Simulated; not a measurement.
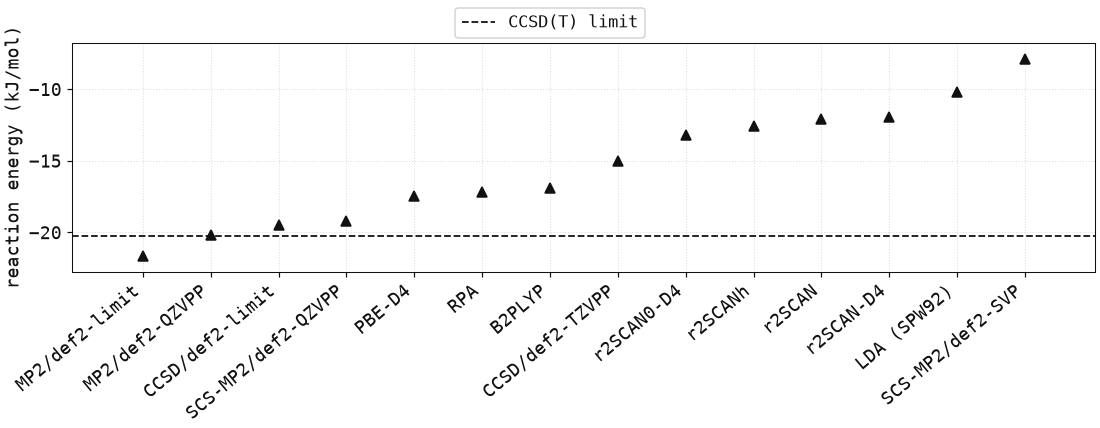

Electronic reaction energy of C₂H₈BGaO (C[B]([GaH2])CO) + BH₃TeO (OB[TeH]) → CH₆BGaTe (C[B]([GaH2])[TeH]) + CH₅BO₂ (OBCO) (SMILES in brackets) at several levels (functionals in def2-TZVPP unless a basis is named), isolated molecules at PBE0-D4 triple-zeta geometries, minima by their frequencies, no zero-point or thermal terms. The line is frozen-core CCSD(T) at the basis limit (MP2 extrapolated from triple and quadruple zeta, plus CCSD(T) less MP2 in a smaller set). RPA and B2PLYP hold a correlation term that converges slowly with the basis, so part of the distance to the limit is basis error. No dispersion term is added to B2PLYP, r2SCANh and r2SCAN. The distance of MP2/def2-QZVPP, SCS-MP2/def2-QZVPP, CCSD/def2-TZVPP and SCS-MP2/def2-SVP to the limit includes basis error. Core potentials past Kr. The limit lies 4.5 kJ/mol from CCSD(T)/def2-TZVPP, so the line itself is uncertain by a part of that.

**What do zero-point energy and temperature add?**

Zero-point change 0.8 kJ/mol; at 298.15 K and 1 bar the CCSD(T) limit plus thermal terms gives an enthalpy of reaction of −18.4 and a free energy of −24.1 kJ/mol (harmonic PBE0-D4 modes, ideal gas).

**Give the values.**

```
             level  kJ/mol  less CCSD(T) limit
    MP2/def2-limit   −21.6                −1.4
    MP2/def2-QZVPP   −20.2                 0.1
   CCSD/def2-limit   −19.5                 0.8
SCS-MP2/def2-QZVPP   −19.2                 1.1
            PBE-D4   −17.5                 2.8
               RPA   −17.2                 3.1
            B2PLYP   −16.9                 3.4
   CCSD/def2-TZVPP   −15.0                 5.2
        r2SCAN0-D4   −13.2                 7.1
           r2SCANh   −12.6                 7.7
            r2SCAN   −12.1                 8.2
         r2SCAN-D4   −12.0                 8.3
       LDA (SPW92)   −10.2                10.1
  SCS-MP2/def2-SVP    −7.9                12.4
     CCSD(T) limit   −20.3                 0.0
```

Known limits of this run: no scalar relativity up to krypton; outer-core shells are correlated without core-valence functions, which makes the correlated values less sure; spin-orbit coupling is left out, and with Te it can shift these values; one conformer of each flexible molecule.
